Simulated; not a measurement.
# Geometry relaxation of Al4As3N (part 1 of 3)

The run: geometry relaxation of Al4As3N (Cm, 8 atoms in the cell). Method and program: DFT, PBE, plane waves, PAW, no spin polarisation.

The structure was built on a prototype by a generator; it need not be a known phase. Figures and captions count atoms from 1; the log counts them from 0 in places.

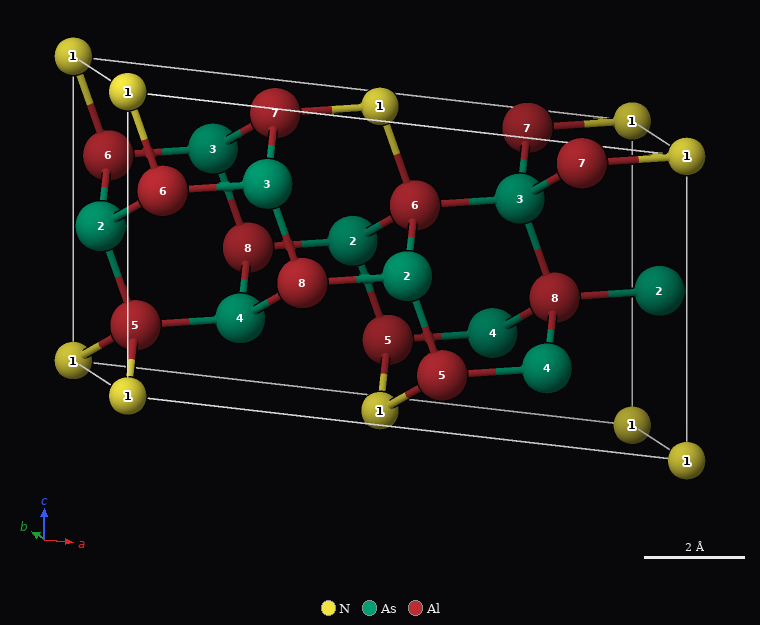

Fig. 1: The starting structure (ball-and-stick view of the cell 2 times as large as that of the calculation, set on its symmetry axes, seen slightly off an axis; atoms are numbered from 1 in the order of the input). An atom can appear more than once, as a periodic image. Near neighbours in the periodic cell (some may lie outside the picture): N has 4 Al at 2.21 Å; As has 4 Al at 2.21 Å; Al has 2 As at 2.21 Å and 2 N at 2.21 Å; Al has 3 As at 2.21 Å and 1 N at 2.21 Å; Al has 4 As at 2.21 Å.

## The input
```yaml
crystal:
  lattice:
    - [5.9829480831, -1.8039267211, 0.0]
    - [5.9829480831, 1.8039267211, 0.0]
    - [-1.0878087424, 0.0, 6.153575507]
  atoms:
    - { symbol: "N", position: [0.0, 0.0, 0.0] }
    - { symbol: As, position: [0.5, 0.5, 0.5] }
    - { symbol: As, position: [0.75, 0.75, 0.25] }
    - { symbol: As, position: [0.25, 0.25, 0.75] }
    - { symbol: Al, position: [0.4375, 0.4375, 0.8125] }
    - { symbol: Al, position: [0.9375, 0.9375, 0.3125] }
    - { symbol: Al, position: [0.1875, 0.1875, 0.0625] }
    - { symbol: Al, position: [0.6875, 0.6875, 0.5625] }
kpoints:
  mp_grid: { grid: [6, 6, 4] }
hamiltonian:
  xc: pbe
scf:
  occupations: { method: fermi_dirac, width: 0.02 }
relax:
  f_tol: 0.005
  cell: {}
```

Machine: 4 threads of Arm Neoverse V2, 24 GiB of memory available, shared host.

Launch command:
```bash
dft run input.yaml --threads 4 --pin off --max-ram 6451MiB --backend cpu --events-out ev --progress --plain --runs-dir out
```

## The program's output
```
Engine: dft, aarch64-unknown-linux-gnu
Pseudopotentials: kind: paw
Pseudopotential: N, paw, valence charge 5, recommended cutoff 420 eV (normal), N.paw
Pseudopotential: As, paw, valence charge 15, recommended cutoff 420 eV (normal), As.paw
Pseudopotential: Al, paw, valence charge 3, recommended cutoff 420 eV (normal), Al.paw
Functional definition: PBE
  parameter kappa = 0.804
  parameter beta = 0.06672455060314922
  exchange = pbe_x(kappa = kappa, mu = beta*pi^2/3)
  correlation = pbe_c(beta = beta)
Crystal: 8 atoms, lattice volume = 132.829 Å³
Basis set: ecut = 420 eV, 2583 PW (Γ), exchange–correlation on 90×90×90 points (8 copies of the dense FFT grid, shifted against one another)
Bands: 39, of which v1, the nominal top of the filled ones, is band 31 counted from 1 (30 counted from 0)
Symmetry: 2 space group operations
Space group: Cm (ITA 8), of the structure as read, at distance tolerance 5.1e-5 Å
k-points: 47 of 144 (time reversal used)
Non-local potential: N, projectors of the file, l = 0: 2, l = 1: 2, l = 2: 1
Non-local potential: As, projectors of the file, l = 0: 2, l = 1: 2, l = 2: 3, l = 3: 1
Non-local potential: Al, projectors of the file, l = 0: 2, l = 1: 2, l = 2: 1
PAW form: soft (Blöchl's): semilocal exchange-correlation on the pseudo side does not see the compensation charge
PAW one-centre angular grid: N, 110 points (default); XC on 64 Gauss nodes
PAW one-centre angular grid: As, 590 points (default); XC on 64 Gauss nodes
PAW one-centre angular grid: Al, 110 points (default); XC on 64 Gauss nodes
Initial density: superposition of atomic densities (neutral atoms: chi_scale 0, normalization atom), corrected by the library's trained network
Initial wavefunctions: pseudopotential atomic-orbital guess
Functional: x = pbe(κ = 0.804, μ = 0.2195149727645171), c = pbe(β = 0.06672455060314922)
SCF iter   1: F=—  HF=-17101.743461 eV  |F-HF|=—  |Δ(HF+E_count)|=         —  Δρ=1.43e-3  dr2=5.10e-3  ethr=1.77e-3  ⟨swp⟩=7.4  Hψ=8441  notcnv=0  defer=2
preconditioner: auto → Resta (q_TF=auto, 2.403 Å⁻¹)  ε∞=4.5  [insulator: Δε(μ)=1.042 eV  Ē_g=9.715 eV  σ=0.020 eV  W_gap=1.00  n_scr=32 (ndim 8)  ℏωp=18.2 eV  f_vac=0.000  D(μ)=0.00/eV (n_scr^D=0)  ε∞_Penn≈4.5]
SCF iter   2: F=—  HF=-17101.741785 eV  |F-HF|=—  |Δ(HF+E_count)|=   1.68e-3  Δρ=8.74e-4  dr2=1.28e-3  ethr=8.23e-6  ⟨swp⟩=2.3  Hψ=2952  notcnv=0  defer=131
SCF iter   3: F=—  HF=-17101.741846 eV  |F-HF|=—  |Δ(HF+E_count)|=   6.16e-5  Δρ=4.31e-4  dr2=4.60e-4  ethr=2.07e-6  ⟨swp⟩=3.0  Hψ=3204  notcnv=0  defer=131
SCF iter   4: F=—  HF=-17101.741923 eV  |F-HF|=—  |Δ(HF+E_count)|=   7.62e-5  Δρ=1.10e-4  dr2=2.26e-5  ethr=7.42e-7  ⟨swp⟩=2.0  Hψ=2356  notcnv=0  defer=131
SCF iter   5: F=—  HF=-17101.741883 eV  |F-HF|=—  |Δ(HF+E_count)|=   3.97e-5  Δρ=5.99e-5  dr2=6.23e-6  ethr=3.65e-8  ⟨swp⟩=2.0  Hψ=3158  notcnv=0  defer=131
SCF iter   6: F=—  HF=-17101.741879 eV  |F-HF|=—  |Δ(HF+E_count)|=   3.99e-6  Δρ=2.90e-5  dr2=1.30e-6  ethr=1.00e-8  ⟨swp⟩=2.0  Hψ=3158  notcnv=0  defer=131
SCF iter   7: F=-17101.741880 eV  HF=-17101.741880 eV  |F-HF|=2.35e-8  |Δ(HF+E_count)|=   5.52e-7  Δρ=5.51e-6  dr2=5.07e-8  ethr=1.61e-10  ⟨swp⟩=3.0  Hψ=6726  notcnv=0
SCF 1 converged in 7 iterations: F = -17101.741880 eV  dr2 = 5.07e-8
  greatest PAW one-centre occupation: 0.999 electrons in one spin orbital (limit 2), on the As atom at site 1 (counted from 0), in its partial waves of l = 2
relax step   1: F+E_penalty+E_count = -17101.74187959 eV  Δ(F+E_penalty+E_count) = +0.000e0 eV  max|allowed force component| = 5.342e0 eV/Å  Δτ_max = 0.0000 Å  P = +27.029 GPa  Ω = 132.829 Å³  (7 SCF iters, dr2 threshold 1.00e-7 eV, accepted)
Crystal: 8 atoms, lattice volume = 144.654 Å³
Basis set: ecut = 420 eV, 2845 PW (Γ), exchange–correlation on 90×90×90 points (8 copies of the dense FFT grid, shifted against one another)
Initial density: handed on by an earlier stage of this run
Initial wavefunctions: those handed on with the density
iter 1 solved again at ethr=4.27e-4 eV; its pass at ethr=3.10e-3 eV (dr2=2.65e-1 eV) is discarded
SCF iter   1: F=—  HF=-17105.264707 eV  |F-HF|=—  |Δ(HF+E_count)|=         —  Δρ=1.26e-2  dr2=2.66e-1  ethr=4.27e-4  ⟨swp⟩=2.0  Hψ=9605  notcnv=0
preconditioner: auto → Resta (q_TF=auto, 2.369 Å⁻¹)  ε∞=4.5  [insulator: Δε(μ)=0.782 eV  Ē_g=9.339 eV  σ=0.020 eV  W_gap=1.00  n_scr=32 (ndim 8)  ℏωp=17.5 eV  f_vac=0.003  D(μ)=0.00/eV (n_scr^D=0)  ε∞_Penn≈4.5]
SCF iter   2: F=—  HF=-17105.224620 eV  |F-HF|=—  |Δ(HF+E_count)|=   4.01e-2  Δρ=6.44e-3  dr2=7.14e-2  ethr=4.27e-4  ⟨swp⟩=2.6  Hψ=2597  notcnv=0
SCF iter   3: F=—  HF=-17105.220999 eV  |F-HF|=—  |Δ(HF+E_count)|=   3.62e-3  Δρ=4.16e-3  dr2=2.61e-2  ethr=1.15e-4  ⟨swp⟩=2.8  Hψ=3052  notcnv=0  defer=4
SCF iter   4: F=—  HF=-17105.218141 eV  |F-HF|=—  |Δ(HF+E_count)|=   2.86e-3  Δρ=7.55e-4  dr2=1.73e-3  ethr=4.21e-5  ⟨swp⟩=2.6  Hψ=3107  notcnv=0  defer=61
SCF iter   5: F=—  HF=-17105.218483 eV  |F-HF|=—  |Δ(HF+E_count)|=   3.42e-4  Δρ=1.88e-4  dr2=7.60e-5  ethr=2.80e-6  ⟨swp⟩=2.0  Hψ=3452  notcnv=0  defer=62
SCF iter   6: F=—  HF=-17105.218478 eV  |F-HF|=—  |Δ(HF+E_count)|=   4.99e-6  Δρ=1.23e-4  dr2=2.66e-5  ethr=1.23e-7  ⟨swp⟩=2.0  Hψ=3253  notcnv=0  defer=62
SCF iter   7: F=—  HF=-17105.218478 eV  |F-HF|=—  |Δ(HF+E_count)|=   1.81e-7  Δρ=3.06e-5  dr2=1.25e-6  ethr=4.29e-8  ⟨swp⟩=2.0  Hψ=3210  notcnv=0  defer=62
SCF iter   8: F=-17105.218479 eV  HF=-17105.218479 eV  |F-HF|=6.84e-8  |Δ(HF+E_count)|=   7.14e-7  Δρ=6.43e-6  dr2=7.31e-8  ethr=1.29e-9  ⟨swp⟩=4.0  Hψ=6394  notcnv=0
SCF 2 converged in 8 iterations: F = -17105.218479 eV  dr2 = 7.31e-8
relax step   2: F+E_penalty+E_count = -17105.21847872 eV  Δ(F+E_penalty+E_count) = -3.477e0 eV  max|allowed force component| = 2.720e0 eV/Å  Δτ_max = 0.1999 Å  P = +9.457 GPa  Ω = 144.654 Å³  energy of the carried Pulay correction = -7.293e-3 eV  (8 SCF iters, dr2 threshold 8.00e-7 eV, accepted)
Crystal: 8 atoms, lattice volume = 149.500 Å³
Basis set: ecut = 420 eV, 2901 PW (Γ), exchange–correlation on 90×90×90 points (8 copies of the dense FFT grid, shifted against one another)
iter 1 solved again at ethr=4.57e-4 eV; its pass at ethr=3.10e-3 eV (dr2=2.83e-1 eV) is discarded
SCF iter   1: F=—  HF=-17106.231180 eV  |F-HF|=—  |Δ(HF+E_count)|=         —  Δρ=1.37e-2  dr2=2.86e-1  ethr=4.57e-4  ⟨swp⟩=2.0  Hψ=9708  notcnv=0
preconditioner: auto → Kerker (q_TF=auto, 2.356 Å⁻¹)  [metal: Δε(μ)=0.041 eV  Ē_g=9.193 eV  σ=0.020 eV  W_gap=0.43  n_scr=32 (ndim 8)  ℏωp=17.2 eV  f_vac=0.003  D(μ)=0.46/eV (n_scr^D=0)]
SCF iter   2: F=—  HF=-17106.187808 eV  |F-HF|=—  |Δ(HF+E_count)|=   4.34e-2  Δρ=5.80e-3  dr2=5.97e-2  ethr=4.57e-4  ⟨swp⟩=2.1  Hψ=2965  notcnv=0
SCF iter   3: F=—  HF=-17106.183571 eV  |F-HF|=—  |Δ(HF+E_count)|=   4.24e-3  Δρ=2.96e-3  dr2=2.01e-2  ethr=9.63e-5  ⟨swp⟩=2.1  Hψ=2290  notcnv=0  defer=32
SCF iter   4: F=—  HF=-17106.181962 eV  |F-HF|=—  |Δ(HF+E_count)|=   1.61e-3  Δρ=6.57e-4  dr2=3.05e-3  ethr=3.24e-5  ⟨swp⟩=3.0  Hψ=2827  notcnv=0  defer=33
SCF iter   5: F=—  HF=-17106.181865 eV  |F-HF|=—  |Δ(HF+E_count)|=   9.66e-5  Δρ=4.01e-4  dr2=9.51e-4  ethr=4.92e-6  ⟨swp⟩=2.0  Hψ=3476  notcnv=0  defer=33
SCF iter   6: F=—  HF=-17106.181292 eV  |F-HF|=—  |Δ(HF+E_count)|=   5.74e-4  Δρ=1.88e-4  dr2=1.54e-4  ethr=1.53e-6  ⟨swp⟩=2.0  Hψ=3324  notcnv=0  defer=33
SCF iter   7: F=—  HF=-17106.181192 eV  |F-HF|=—  |Δ(HF+E_count)|=   9.95e-5  Δρ=6.33e-5  dr2=1.20e-5  ethr=2.48e-7  ⟨swp⟩=2.0  Hψ=3297  notcnv=0  defer=33
SCF iter   8: F=—  HF=-17106.181185 eV  |F-HF|=—  |Δ(HF+E_count)|=   7.11e-6  Δρ=2.42e-5  dr2=2.36e-6  ethr=1.93e-8  ⟨swp⟩=2.0  Hψ=3242  notcnv=0  defer=33
SCF iter   9: F=—  HF=-17106.181185 eV  |F-HF|=—  |Δ(HF+E_count)|=   2.87e-7  Δρ=1.31e-5  dr2=8.57e-7  ethr=1.29e-9  ⟨swp⟩=5.0  Hψ=7605  notcnv=0
SCF iter  10: F=-17106.181184 eV  HF=-17106.181185 eV  |F-HF|=1.06e-7  |Δ(HF+E_count)|=   2.55e-7  Δρ=5.40e-6  dr2=1.40e-7  ethr=1.29e-9  ⟨swp⟩=4.1  Hψ=6363  notcnv=0
SCF 3 converged in 10 iterations: F = -17106.181184 eV  dr2 = 1.40e-7
relax step   3: F+E_penalty+E_count = -17106.18118441 eV  Δ(F+E_penalty+E_count) = -9.627e-1 eV  max|allowed force component| = 3.606e-1 eV/Å  Δτ_max = 0.1949 Å  P = +3.712 GPa  Ω = 149.500 Å³  energy of the carried Pulay correction = -1.011e-2 eV  (10 SCF iters, dr2 threshold 8.00e-7 eV, accepted)
Crystal: 8 atoms, lattice volume = 155.776 Å³
Basis set: ecut = 420 eV, 3035 PW (Γ), exchange–correlation on 90×90×90 points (8 copies of the dense FFT grid, shifted against one another)
iter 1 solved again at ethr=7.40e-5 eV; its pass at ethr=3.10e-3 eV (dr2=4.59e-2 eV) is discarded
SCF iter   1: F=—  HF=-17106.287343 eV  |F-HF|=—  |Δ(HF+E_count)|=         —  Δρ=4.52e-3  dr2=4.60e-2  ethr=7.40e-5  ⟨swp⟩=2.9  Hψ=11526  notcnv=0
preconditioner: auto → Kerker (q_TF=auto, 2.340 Å⁻¹)  [metal: Δε(μ)=0.047 eV  Ē_g=8.968 eV  σ=0.020 eV  W_gap=0.48  n_scr=36 (ndim 8)  ℏωp=16.8 eV  f_vac=0.002  D(μ)=0.40/eV (n_scr^D=0)]
SCF iter   2: F=—  HF=-17106.281066 eV  |F-HF|=—  |Δ(HF+E_count)|=   6.28e-3  Δρ=2.67e-3  dr2=2.26e-2  ethr=7.40e-5  ⟨swp⟩=2.0  Hψ=2338  notcnv=0
SCF iter   3: F=—  HF=-17106.277260 eV  |F-HF|=—  |Δ(HF+E_count)|=   3.81e-3  Δρ=9.23e-4  dr2=3.79e-3  ethr=3.64e-5  ⟨swp⟩=3.0  Hψ=2632  notcnv=0
SCF iter   4: F=—  HF=-17106.276740 eV  |F-HF|=—  |Δ(HF+E_count)|=   5.20e-4  Δρ=4.22e-4  dr2=8.20e-4  ethr=6.11e-6  ⟨swp⟩=2.1  Hψ=2942  notcnv=0
SCF iter   5: F=—  HF=-17106.276649 eV  |F-HF|=—  |Δ(HF+E_count)|=   9.09e-5  Δρ=1.61e-4  dr2=1.43e-4  ethr=1.32e-6  ⟨swp⟩=2.0  Hψ=3291  notcnv=0
SCF iter   6: F=—  HF=-17106.276676 eV  |F-HF|=—  |Δ(HF+E_count)|=   2.72e-5  Δρ=1.25e-4  dr2=4.10e-5  ethr=2.30e-7  ⟨swp⟩=2.0  Hψ=3291  notcnv=0
SCF iter   7: F=—  HF=-17106.276671 eV  |F-HF|=—  |Δ(HF+E_count)|=   5.69e-6  Δρ=6.72e-5  dr2=1.10e-5  ethr=6.62e-8  ⟨swp⟩=2.0  Hψ=2586  notcnv=0
SCF iter   8: F=—  HF=-17106.276670 eV  |F-HF|=—  |Δ(HF+E_count)|=   7.06e-7  Δρ=1.63e-5  dr2=1.00e-6  ethr=1.77e-8  ⟨swp⟩=2.0  Hψ=2560  notcnv=0
SCF iter   9: F=-17106.276670 eV  HF=-17106.276670 eV  |F-HF|=9.02e-8  |Δ(HF+E_count)|=   1.31e-7  Δρ=7.08e-6  dr2=1.18e-7  ethr=1.29e-9  ⟨swp⟩=4.7  Hψ=6446  notcnv=0
SCF 4 converged in 9 iterations: F = -17106.276670 eV  dr2 = 1.18e-7
relax step   4: F+E_penalty+E_count = -17106.27666997 eV  Δ(F+E_penalty+E_count) = -9.549e-2 eV  max|allowed force component| = 2.615e-1 eV/Å  Δτ_max = 0.0809 Å  P = +0.163 GPa  Ω = 155.776 Å³  energy of the carried Pulay correction = -1.361e-2 eV  (9 SCF iters, dr2 threshold 8.00e-7 eV, accepted)
Crystal: 8 atoms, lattice volume = 155.684 Å³
Basis set: ecut = 420 eV, 3027 PW (Γ), exchange–correlation on 90×90×90 points (8 copies of the dense FFT grid, shifted against one another)
iter 1 solved again at ethr=2.51e-6 eV; its pass at ethr=3.10e-3 eV (dr2=1.56e-3 eV) is discarded
SCF iter   1: F=—  HF=-17106.284630 eV  |F-HF|=—  |Δ(HF+E_count)|=         —  Δρ=1.06e-3  dr2=1.57e-3  ethr=2.51e-6  ⟨swp⟩=3.0  Hψ=9165  notcnv=0
preconditioner: auto → Kerker (q_TF=auto, 2.340 Å⁻¹)  [metal: Δε(μ)=0.046 eV  Ē_g=8.986 eV  σ=0.020 eV  W_gap=0.46  n_scr=36 (ndim 8)  ℏωp=16.8 eV  f_vac=0.001  D(μ)=0.43/eV (n_scr^D=0)]
SCF iter   2: F=—  HF=-17106.284468 eV  |F-HF|=—  |Δ(HF+E_count)|=   1.62e-4  Δρ=5.71e-4  dr2=5.94e-4  ethr=2.51e-6  ⟨swp⟩=2.0  Hψ=2044  notcnv=0
SCF iter   3: F=—  HF=-17106.284501 eV  |F-HF|=—  |Δ(HF+E_count)|=   3.30e-5  Δρ=2.48e-4  dr2=1.42e-4  ethr=9.58e-7  ⟨swp⟩=2.1  Hψ=2690  notcnv=0
SCF iter   4: F=—  HF=-17106.284476 eV  |F-HF|=—  |Δ(HF+E_count)|=   2.54e-5  Δρ=6.46e-5  dr2=2.30e-5  ethr=2.29e-7  ⟨swp⟩=2.0  Hψ=2686  notcnv=0
SCF iter   5: F=—  HF=-17106.284474 eV  |F-HF|=—  |Δ(HF+E_count)|=   1.88e-6  Δρ=2.81e-5  dr2=5.47e-6  ethr=3.71e-8  ⟨swp⟩=2.0  Hψ=3283  notcnv=0
SCF iter   6: F=—  HF=-17106.284471 eV  |F-HF|=—  |Δ(HF+E_count)|=   2.51e-6  Δρ=1.70e-5  dr2=1.20e-6  ethr=8.82e-9  ⟨swp⟩=2.0  Hψ=3286  notcnv=0
SCF iter   7: F=-17106.284471 eV  HF=-17106.284471 eV  |F-HF|=3.36e-8  |Δ(HF+E_count)|=   1.72e-7  Δρ=4.93e-6  dr2=9.22e-8  ethr=1.29e-9  ⟨swp⟩=4.8  Hψ=5952  notcnv=0
SCF 5 converged in 7 iterations: F = -17106.284471 eV  dr2 = 9.22e-8
relax step   5: F+E_penalty+E_count = -17106.28447113 eV  Δ(F+E_penalty+E_count) = -7.801e-3 eV  max|allowed force component| = 9.022e-2 eV/Å  Δτ_max = 0.0217 Å  P = +0.093 GPa  Ω = 155.684 Å³  energy of the carried Pulay correction = -1.356e-2 eV  (7 SCF iters, dr2 threshold 8.00e-7 eV, accepted)
Crystal: 8 atoms, lattice volume = 155.907 Å³
Basis set: ecut = 420 eV, 3031 PW (Γ), exchange–correlation on 90×90×90 points (8 copies of the dense FFT grid, shifted against one another)
iter 1 solved again at ethr=8.97e-7 eV; its pass at ethr=3.10e-3 eV (dr2=5.56e-4 eV) is discarded
```

The PBE relaxation behind this (8 atoms in its input) took 57 s on 4 threads of Arm Neoverse V2. The machine was shared, so the time is rough. The program was a development build.
